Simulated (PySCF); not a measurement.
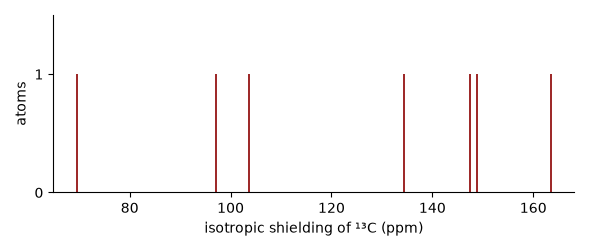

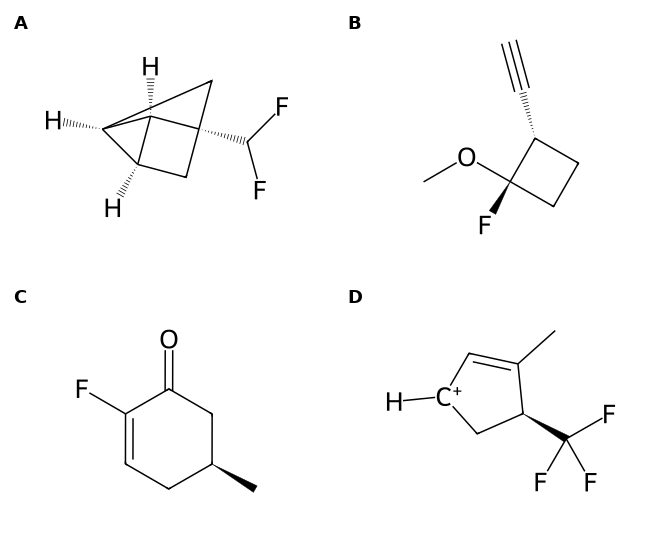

The sticks are computed shieldings of one of the molecules, for one fixed geometry (PBE0-D3(BJ)/def2-SVP) with near-equal lines merged to their mean. Low shielding means a high chemical shift. Method: GIAO PBE0/pcSseg-1 NMR shielding, non-relativistic, IEF-PCM dichloromethane (PySCF 2.14.0).

**Which molecule gives this pattern?**

B, `C#C[C@@H]1CC[C@]1(F)OC`. Its 7 C atoms give lines at 69.5, 97.2, 103.6, 134.3, 147.4, 148.8, 163.4 ppm.

Run times: 4 timed runs behind this (PBE0/pcSseg-1 NMR shielding; inputs of 17 to 18 atoms) took 50 s to 1.7 min of wall time each, on one thread (processor not recorded).
